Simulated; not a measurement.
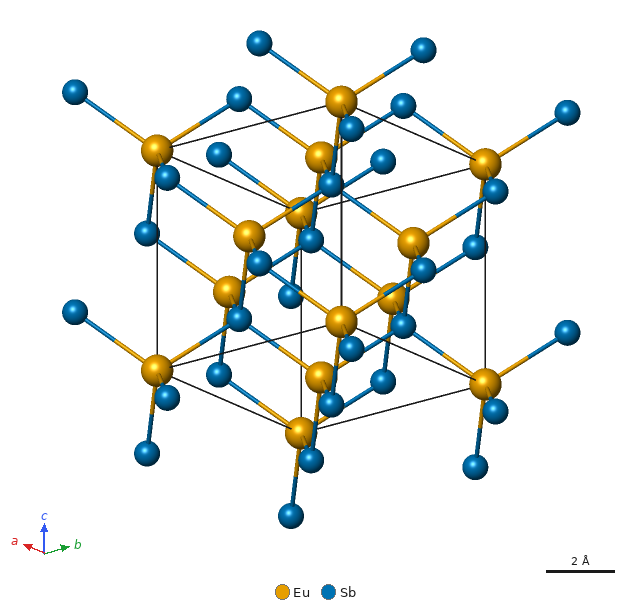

Shown here is a ball-and-stick view of the crystal, taken from a general direction. The frame is the conventional unit cell; atoms at its boundary are shown with their periodic copies. Outside the box, the atoms bonded to those within are drawn.

EuSb, space group F-43m (No. 216), a = 6.89 Å, b = 6.89 Å, c = 6.89 Å, α = 90.00°, β = 90.00°, γ = 90.00°.

Theory: DFT LDA+U, scalar-relativistic, plane waves, PAW. Numerical settings: plane waves up to 420 eV, k-points about 0.20 Å⁻¹ apart, Gaussian smearing of 0.05 eV, U_eff = 4.00 eV on Eu f, collinear spins. The state is ferromagnetic, in a cell of 2 atoms.

How large a gap does the method give, if there is one?

A metal: bands cross the Fermi level.

Would the cell expand or shrink if it could?

The computed pressure is 2.7 GPa (compressed: it would expand).

The model was built from a structure type filled with these elements by a generator (whether the compound takes this form wasn't checked). The cell was then strained or its atoms displaced on purpose. The program was used for an electronic-structure calculation on it.

Time and hardware: a run of the LDA+U single point behind this (2 atoms in its input) took 7.5 s of wall time on 4 threads of Arm Neoverse V2, with a peak memory of 0.5 GiB. Command: `dft run input.yaml --threads 4 --pin off --max-ram 9216MiB --backend cpu --events-out ev --progress --plain --runs-dir out`. The host was shared with other jobs. The program was a development build.
